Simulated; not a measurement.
**MoWSe$_{2}$S$_{2}$: single-point calculation**

MoWSe$_{2}$S$_{2}$ (slab, 6 atoms in the cell), computed with DFT, r2SCAN0, plane waves, PAW.

The run did not end well. The geometry comes from this level: r2scan-rvv10. Figures and captions count atoms from 1; the log counts them from 0 in places.

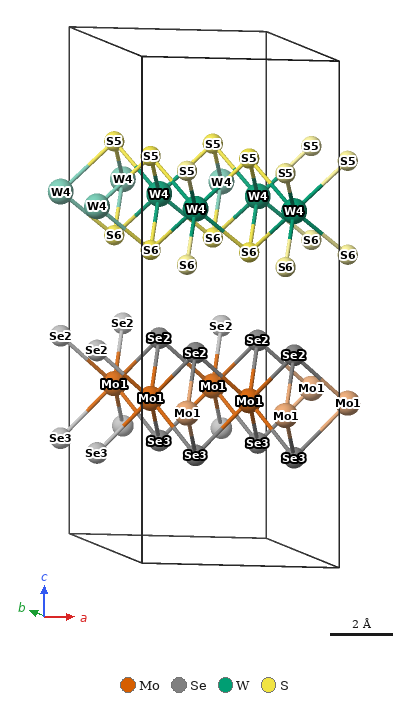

Fig. 1: The structure as given in the input (ball-and-stick view of the 2 × 2 repeat of the cell, with the vacuum cut short, seen slightly off an axis; neighbours outside the cell are drawn fainter; atoms are numbered from 1 in the order of the input). An atom can appear more than once, as a periodic image. Near neighbours in the periodic cell (some may lie outside the picture): Mo has 6 Se at 2.51 Å; Se has 3 Mo at 2.51 Å; W has 6 S at 2.42 Å; S has 3 W at 2.42 Å.

### The input
```yaml
crystal:
  lattice:
    - [3.2317535439, 0.0, 0.0]
    - [-1.6158767719, 2.7987806678, 0.0]
    - [0.0, 0.0, 44.1502933648]
  atoms:
    - { symbol: Mo, position: [0.3333333333, 0.6666666667, 0.2444195464] }
    - { symbol: Se, position: [0.6666666667, 0.3333333333, 0.2825442489] }
    - { symbol: Se, position: [0.6666666667, 0.3333333333, 0.2063265262] }
    - { symbol: W, position: [0.6666666667, 0.3333333333, 0.3897753453] }
    - { symbol: S, position: [0.3333333333, 0.6666666667, 0.4246942079] }
    - { symbol: S, position: [0.3333333333, 0.6666666667, 0.3548322397] }
  periodic: [true, true, false]
kpoints:
  mp_grid: { grid: [6, 6, 1] }
  band_path:
    path: [[0.0, 0.0, 0.0], [0.5, 0.0, 0.0], [0.3333333333, 0.3333333333, 0.0]]
    npoints: 1
hamiltonian:
  xc: r2scan0
scf:
  occupations: { method: fixed }
  n_extra_bands: 5
output:
  forces: true
  stress: true
  eigenvalues: true
  write_density: true
  write_potential: true
  elf: true
  volumetric_format: npy
```

Hardware: 4 threads of Arm Neoverse V1, 24 GiB of memory available, shared host.

Launch command:
```bash
dft run input.yaml --threads 4 --pin off --max-ram 5529MiB --backend cpu --events-out ev --progress --plain --runs-dir out
```

### The program's output
```
Warning: output.stress: scf.convergence.dr2_threshold = 1e-7 eV (the SCF's general default) is looser than the 6e-10 eV advised for a printed stress (1e-10 eV for each atom of the cell: 6). What an SCF threshold leaves in a stress goes as its square root, and in the free energy as the threshold itself, and one threshold admits the most on a small cell: of the crystals measured, under no hybrid functional and no lock of the moments, on runs that ended without the residual-converged pass, on stresses that held no estimate of that error, the worst erred by over 100 MPa in a component at 1e-7 eV an atom and by under 5 at 1e-10. Set scf.convergence.dr2_threshold to 6e-10 eV or tighter. The threshold is an SCF's pass mark: one that does not reach it within its budget of iterations ends unconverged, or closes short of it on a stop that the run arms, and scf.convergence.dr2_threshold's page says what that costs each kind of run
Warning: output.stress: scf.exx.energy_threshold = 1e-6 eV is looser than the 6e-8 eV advised for a stress under a hybrid functional (1e-8 eV for each atom of the cell: 6). Every SCF of the exchange loop can meet its threshold on dr2 while the loop round them stops early: no threshold on dr2 bounds what that leaves in the stress. Set scf.exx.energy_threshold to 6e-8 eV or tighter. The threshold is the loop's pass mark: a loop that does not reach it within its budget of cycles ends unconverged, and scf.exx.energy_threshold's page has the law
scf.n_extra_bands = 5 over 36 filled bands (N_el = 72.0): the run solves 41 bands
Engine: dft, aarch64-unknown-linux-gnu
Pseudopotentials: kind: paw
Pseudopotential: Mo, paw, valence charge 14, recommended cutoff 500 eV (meta_gga), Mo.paw
Pseudopotential: Se, paw, valence charge 16, recommended cutoff 500 eV (meta_gga), Se.paw
Pseudopotential: W, paw, valence charge 14, recommended cutoff 500 eV (meta_gga), W.paw
Pseudopotential: S, paw, valence charge 6, recommended cutoff 500 eV (meta_gga), S.paw
Functional definition: r2SCAN0
  parameter a = 0.25
  parameter k0 = 0.174
  parameter k1 = 0.065
  parameter a1 = 4.9479
  exchange = (1 - a)*r2scan_x(k0 = k0, k1 = k1, a1 = a1) + a*exact_x
  correlation = r2scan_c
davidson cushion auto → on  (no smearing: the cushion is to keep the highest requested band from converging to the state above it; pin scf.eigensolver.cushion to override)
Crystal: 6 atoms, lattice volume = 399.338 Å³
Basis set: ecut = 500 eV, 10043 PW (Γ), exchange–correlation on 96×96×1296 points (64 copies of the dense FFT grid, shifted against one another)
Bands: 41, of which v1, the nominal top of the filled ones, is band 36 counted from 1 (35 counted from 0)
Symmetry: 6 space group operations
Space group: P3m1 (ITA 156), of the structure as read, at distance tolerance 7.4e-5 Å
k-points: 7 of 36 (time reversal used)
Non-local potential: Mo, projectors of the file, l = 0: 3, l = 1: 2, l = 2: 2, l = 3: 1
Non-local potential: Se, projectors of the file, l = 0: 2, l = 1: 2, l = 2: 3, l = 3: 1
Non-local potential: W, projectors of the file, l = 0: 3, l = 1: 2, l = 2: 2, l = 3: 1
Non-local potential: S, projectors of the file, l = 0: 2, l = 1: 2, l = 2: 2
PAW form: soft (Blöchl's): semilocal exchange-correlation on the pseudo side does not see the compensation charge
PAW frozen core: Mo, regenerated for the run's functional, and the local potential with it (the file was generated under x = pbe(κ = 0.804, μ = 0.2195149727645171), c = pbe(β = 0.06672455060314922))
PAW frozen core: Se, regenerated for the run's functional, and the local potential with it (the file was generated under x = pbe(κ = 0.804, μ = 0.2195149727645171), c = pbe(β = 0.06672455060314922))
PAW frozen core: W, regenerated for the run's functional, and the local potential with it (the file was generated under x = pbe(κ = 0.804, μ = 0.2195149727645171), c = pbe(β = 0.06672455060314922))
PAW frozen core: S, regenerated for the run's functional, and the local potential with it (the file was generated under x = pbe(κ = 0.804, μ = 0.2195149727645171), c = pbe(β = 0.06672455060314922))
PAW one-centre angular grid: Mo, 590 points (default); XC on 160 Gauss nodes
PAW one-centre angular grid: Se, 590 points (default); XC on 160 Gauss nodes
PAW one-centre angular grid: W, 590 points (default); XC on 160 Gauss nodes
PAW one-centre angular grid: S, 302 points (default); XC on 160 Gauss nodes
Initial density: superposition of atomic densities (neutral atoms: chi_scale 0, normalization atom), corrected by the library's trained network
Initial wavefunctions: pseudopotential atomic-orbital guess
Functional: x = r2scan, c = r2scan; τ floored in thin density (d = 2e-4 eV/Å³), warm-up for x = 0.75 r2scan + 0.25 exact, c = r2scan; τ floored in thin density (d = 2e-4 eV/Å³)
SCF iter   1: F=—  HF=-28137.519966 eV  |F-HF|=—  |Δ(HF+E_count)|=         —  Δρ=6.03e-3  dr2=3.30e-1  dr2_τ=9.70e-2  ethr=1.77e-3  ⟨swp⟩=9.0  Hψ=1344  notcnv=0
preconditioner: auto → none  [insulator: Δε(μ)=1.070 eV  Ē_g=8.225 eV  n_scr=28 (ndim 8)  ℏωp=11.1 eV  f_vac=0.701]
SCF iter   2: F=—  HF=-28137.926539 eV  |F-HF|=—  |Δ(HF+E_count)|=   4.07e-1  Δρ=1.23e-2  dr2=3.05e0  dr2_τ=9.84e-2  ethr=4.58e-4  ⟨swp⟩=4.6  Hψ=828  notcnv=0  recentre
SCF iter   3: F=—  HF=-28137.603868 eV  |F-HF|=—  |Δ(HF+E_count)|=   3.23e-1  Δρ=3.16e-3  dr2=1.02e-1  dr2_τ=1.19e-3  ethr=4.58e-4  ⟨swp⟩=4.0  Hψ=753  notcnv=0
SCF iter   4: F=—  HF=-28137.601083 eV  |F-HF|=—  |Δ(HF+E_count)|=   2.78e-3  Δρ=2.32e-3  dr2=1.85e-2  dr2_τ=9.06e-4  ethr=1.41e-4  ⟨swp⟩=3.4  Hψ=667  notcnv=0
SCF iter   5: F=—  HF=-28137.607025 eV  |F-HF|=—  |Δ(HF+E_count)|=   5.94e-3  Δρ=8.99e-4  dr2=4.35e-3  dr2_τ=2.10e-4  ethr=2.57e-5  ⟨swp⟩=3.0  Hψ=698  notcnv=0
SCF iter   6: F=—  HF=-28137.608259 eV  |F-HF|=—  |Δ(HF+E_count)|=   1.23e-3  Δρ=5.03e-4  dr2=2.14e-3  dr2_τ=7.33e-5  ethr=6.05e-6  ⟨swp⟩=3.7  Hψ=702  notcnv=0
SCF iter   7: F=—  HF=-28137.608185 eV  |F-HF|=—  |Δ(HF+E_count)|=   7.42e-5  Δρ=3.24e-4  dr2=2.24e-4  dr2_τ=1.41e-5  ethr=2.97e-6  ⟨swp⟩=2.9  Hψ=646  notcnv=0
SCF iter   8: F=-28137.608430 eV  HF=-28137.608462 eV  |F-HF|=3.25e-5  |Δ(HF+E_count)|=   2.78e-4  Δρ=1.23e-4  dr2=7.80e-5  dr2_τ=8.92e-6  ethr=3.11e-7  ⟨swp⟩=4.0  Hψ=855  notcnv=0
SCF 1 stopped early in 8 iterations: F = -28137.608430 eV  dr2 = 7.80e-5
  greatest PAW one-centre occupation: 1.000 electrons in one spin orbital (limit 2), on the Se atom at site 2 (counted from 0), in its partial waves of l = 2
Initial density: handed on by an earlier stage of this run
Initial wavefunctions: those handed on with the density
Functional: x = 0.75 r2scan + 0.25 exact, c = r2scan; τ floored in thin density (d = 2e-4 eV/Å³)
Frozen-core exchange: fock
SCF iter   1: F=—  HF=-28130.380556 eV  |F-HF|=—  |Δ(HF+E_count)|=         —  Δρ=4.13e-3  dr2=1.22e-1  dr2_τ=1.03e-2  ethr=1.08e-6  ⟨swp⟩=8.0  Hψ=1610  notcnv=0
preconditioner: auto → none  [insulator: Δε(μ)=2.224 eV  Ē_g=10.120 eV  n_scr=28 (ndim 8)  ℏωp=11.1 eV  f_vac=0.701]
SCF iter   2: F=—  HF=-28130.360299 eV  |F-HF|=—  |Δ(HF+E_count)|=   2.03e-2  Δρ=2.29e-3  dr2=9.81e-2  dr2_τ=4.48e-3  ethr=1.08e-6  ⟨swp⟩=6.0  Hψ=1319  notcnv=0
SCF iter   3: F=—  HF=-28130.349838 eV  |F-HF|=—  |Δ(HF+E_count)|=   1.05e-2  Δρ=1.07e-3  dr2=1.27e-2  dr2_τ=3.55e-4  ethr=1.08e-6  ⟨swp⟩=5.3  Hψ=1092  notcnv=0
SCF iter   4: F=—  HF=-28130.367544 eV  |F-HF|=—  |Δ(HF+E_count)|=   1.77e-2  Δρ=9.68e-4  dr2=7.72e-3  dr2_τ=2.78e-4  ethr=1.08e-6  ⟨swp⟩=4.4  Hψ=1120  notcnv=0
SCF iter   5: F=—  HF=-28130.366135 eV  |F-HF|=—  |Δ(HF+E_count)|=   1.41e-3  Δρ=3.70e-4  dr2=2.07e-3  dr2_τ=5.68e-5  ethr=1.08e-6  ⟨swp⟩=4.4  Hψ=910  notcnv=0
SCF iter   6: F=—  HF=-28130.365939 eV  |F-HF|=—  |Δ(HF+E_count)|=   1.96e-4  Δρ=2.08e-4  dr2=2.47e-4  dr2_τ=8.55e-6  ethr=1.08e-6  ⟨swp⟩=3.1  Hψ=688  notcnv=0
SCF iter   7: F=—  HF=-28130.367028 eV  |F-HF|=—  |Δ(HF+E_count)|=   1.09e-3  Δρ=2.02e-4  dr2=7.40e-4  dr2_τ=1.41e-5  ethr=1.11e-7  ⟨swp⟩=4.7  Hψ=929  notcnv=0
SCF iter   8: F=—  HF=-28130.366987 eV  |F-HF|=—  |Δ(HF+E_count)|=   4.07e-5  Δρ=9.91e-5  dr2=5.09e-4  dr2_τ=4.94e-6  ethr=1.11e-7  ⟨swp⟩=4.7  Hψ=852  notcnv=0
SCF iter   9: F=—  HF=-28130.366926 eV  |F-HF|=—  |Δ(HF+E_count)|=   6.13e-5  Δρ=3.89e-5  dr2=5.68e-5  dr2_τ=1.55e-7  ethr=1.11e-7  ⟨swp⟩=3.7  Hψ=713  notcnv=0
iter 10 solved again at ethr=2.26e-9 eV; its pass at ethr=6.35e-8 eV (dr2=1.63e-6 eV) is discarded
SCF iter  10: F=-28130.366919 eV  HF=-28130.366921 eV  |F-HF|=1.37e-6  |Δ(HF+E_count)|=   5.61e-6  Δρ=1.15e-5  dr2=8.96e-6  dr2_τ=2.03e-8  ethr=2.26e-9  ⟨swp⟩=3.4  Hψ=1366  notcnv=0
SCF 2 stopped early in 10 iterations: F = -28130.366919 eV  dr2 = 8.96e-6
  Residual-converged pass: ⟨swp⟩=5.4  Hψ=1101  notcnv=0  max |occ|·‖R‖ = 5.9e-6 eV (tolerance 6.7e-6 eV)  dr2=8.89e-6  dr2_τ=2.07e-8  dr2_onsite=2.43e-8  max |Δocc| = 0.0e0
hybrid outer 1: dexx = +2.315e-2 eV, tail = 9.16e-5 eV
Frozen-core exchange: fock
SCF iter   1: F=—  HF=-28130.367284 eV  |F-HF|=—  |Δ(HF+E_count)|=         —  Δρ=3.67e-5  dr2=6.27e-6  dr2_τ=1.21e-6  ethr=6.36e-7  ⟨swp⟩=3.0  Hψ=663  notcnv=0
preconditioner: auto → none  [insulator: Δε(μ)=2.206 eV  Ē_g=10.043 eV  n_scr=28 (ndim 8)  ℏωp=11.1 eV  f_vac=0.701]
SCF iter   2: F=—  HF=-28130.367286 eV  |F-HF|=—  |Δ(HF+E_count)|=   1.99e-6  Δρ=1.62e-5  dr2=1.95e-6  dr2_τ=6.47e-8  ethr=6.66e-9  ⟨swp⟩=4.0  Hψ=998  notcnv=0
SCF iter   3: F=—  HF=-28130.367293 eV  |F-HF|=—  |Δ(HF+E_count)|=   6.39e-6  Δρ=1.38e-5  dr2=7.69e-7  dr2_τ=3.10e-8  ethr=1.46e-9  ⟨swp⟩=4.3  Hψ=801  notcnv=0  defer=1
SCF iter   4: F=—  HF=-28130.367293 eV  |F-HF|=—  |Δ(HF+E_count)|=   1.26e-7  Δρ=3.80e-6  dr2=1.87e-7  dr2_τ=3.72e-9  ethr=9.63e-10  ⟨swp⟩=3.0  Hψ=698  notcnv=0
SCF iter   5: F=—  HF=-28130.367293 eV  |F-HF|=—  |Δ(HF+E_count)|=   9.04e-7  Δρ=5.50e-6  dr2=2.95e-7  dr2_τ=9.12e-9  ethr=5.70e-11  ⟨swp⟩=5.6  Hψ=1042  notcnv=0  defer=2
SCF iter   6: F=—  HF=-28130.367293 eV  |F-HF|=—  |Δ(HF+E_count)|=   4.53e-8  Δρ=1.46e-6  dr2=4.04e-8  dr2_τ=6.10e-10  ethr=5.70e-11  ⟨swp⟩=4.0  Hψ=790  notcnv=0
Mixer restart at iter 6: flushing history
SCF iter   7: F=—  HF=-28130.367293 eV  |F-HF|=—  |Δ(HF+E_count)|=   1.23e-7  Δρ=1.94e-6  dr2=2.29e-8  dr2_τ=8.50e-10  ethr=1.76e-11  ⟨swp⟩=5.4  Hψ=826  notcnv=0  defer=3
SCF iter   8: F=—  HF=-28130.367294 eV  |F-HF|=—  |Δ(HF+E_count)|=   2.10e-8  Δρ=1.56e-6  dr2=2.78e-8  dr2_τ=1.20e-9  ethr=1.76e-11  ⟨swp⟩=5.1  Hψ=829  notcnv=0  defer=5
SCF iter   9: F=—  HF=-28130.367294 eV  |F-HF|=—  |Δ(HF+E_count)|=  1.82e-10  Δρ=1.12e-6  dr2=7.91e-9  dr2_τ=1.35e-10  ethr=1.76e-11  ⟨swp⟩=4.3  Hψ=735  notcnv=0  defer=5
SCF iter  10: F=—  HF=-28130.367294 eV  |F-HF|=—  |Δ(HF+E_count)|=   1.82e-9  Δρ=7.96e-7  dr2=1.45e-8  dr2_τ=1.60e-10  ethr=1.04e-11  ⟨swp⟩=5.1  Hψ=757  notcnv=0  defer=5
SCF iter  11: F=-28130.367294 eV  HF=-28130.367294 eV  |F-HF|=1.04e-9  |Δ(HF+E_count)|=   2.22e-9  Δρ=3.02e-7  dr2=1.42e-9  dr2_τ=1.03e-11  ethr=1.04e-11  ⟨swp⟩=4.0  Hψ=691  notcnv=0  defer=5
SCF 3 converged in 11 iterations: F = -28130.367294 eV  dr2 = 1.42e-9
  Residual-converged pass: ⟨swp⟩=4.4  Hψ=902  notcnv=0  max |occ|·‖R‖ = 7.3e-7 eV (tolerance 7.7e-7 eV)  dr2=1.40e-9  dr2_τ=1.11e-11  dr2_onsite=1.57e-11  max |Δocc| = 0.0e0
hybrid outer 2: dexx = +1.206e-5 eV, tail = 1.02e-7 eV, Δε = 4.49e-3 eV (about 1.80e-4 eV left of the loop's levels), ΔF = 6.62e-3 eV/Å (tail 1.28e-3)
Frozen-core exchange: fock
SCF iter   1: F=—  HF=-28130.367294 eV  |F-HF|=—  |Δ(HF+E_count)|=         —  Δρ=1.19e-6  dr2=5.09e-9  dr2_τ=2.20e-9  ethr=7.09e-10  ⟨swp⟩=4.1  Hψ=687  notcnv=0
SCF iter   2: F=—  HF=-28130.367294 eV  |F-HF|=—  |Δ(HF+E_count)|=   4.27e-9  Δρ=9.16e-7  dr2=2.70e-8  dr2_τ=2.32e-10  ethr=6.94e-12  ⟨swp⟩=5.1  Hψ=974  notcnv=0  defer=3
SCF iter   3: F=—  HF=-28130.367294 eV  |F-HF|=—  |Δ(HF+E_count)|=   2.58e-9  Δρ=5.71e-7  dr2=2.67e-9  dr2_τ=6.16e-11  ethr=6.94e-12  ⟨swp⟩=4.6  Hψ=769  notcnv=0  defer=2
SCF iter   4: F=—  HF=-28130.367294 eV  |F-HF|=—  |Δ(HF+E_count)|=  2.04e-10  Δρ=2.85e-7  dr2=1.64e-9  dr2_τ=2.64e-11  ethr=3.63e-12  ⟨swp⟩=4.1  Hψ=706  notcnv=0  defer=4
SCF iter   5: F=-28130.367294 eV  HF=-28130.367294 eV  |F-HF|=2.44e-10  |Δ(HF+E_count)|=  2.55e-10  Δρ=1.26e-7  dr2=1.24e-10  dr2_τ=5.20e-12  ethr=2.23e-12  ⟨swp⟩=4.1  Hψ=700  notcnv=0  defer=3
SCF 4 converged in 5 iterations: F = -28130.367294 eV  dr2 = 1.24e-10
  Residual-converged pass: ⟨swp⟩=4.9  Hψ=875  notcnv=0  max |occ|·‖R‖ = 3.5e-7 eV (tolerance 3.6e-7 eV)  dr2=1.30e-10  dr2_τ=5.28e-12  dr2_onsite=1.15e-11  max |Δocc| = 0.0e0
```

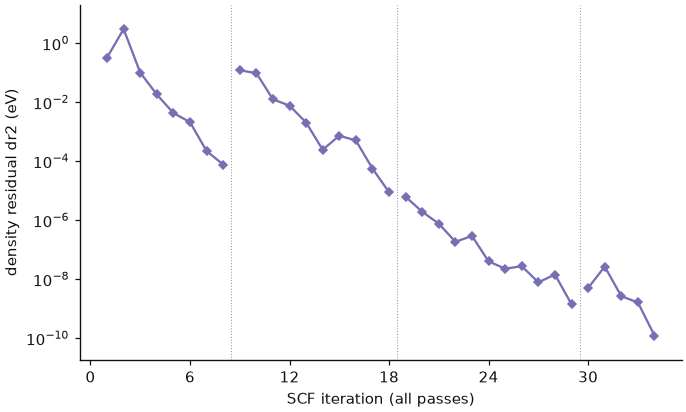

Fig. 2: Convergence of the self-consistent field: density residual dr2 against the SCF iteration. The run starts with a semilocal functional; after that each stretch between dotted lines is one SCF of the hybrid functional between two exact rebuilds of the exchange operator by the outer loop. Early passes are stopped at a loose threshold. The passes take 8, 10, 11 and 5 iterations.

```
hybrid outer 3: dexx = +1.634e-9 eV, tail = 3.24e-10 eV, Δε = 1.16e-4 eV (about 1.27e-5 eV left of the loop's levels), ΔF = 1.30e-4 eV/Å (tail 4.02e-4)
NSCF: frozen V_eff on 3 k-points
```

### What the run reported

- outcome: stopped at the time limit
- wall time: 7.7 min (CPU time 30 min)
- peak memory: 4.2 GiB

### What went wrong

The run was cut off by its time limit, so the output is incomplete. The program warns: the exchange loop's threshold is looser than advised for the stress; the SCF threshold is looser than advised for the printed stress.
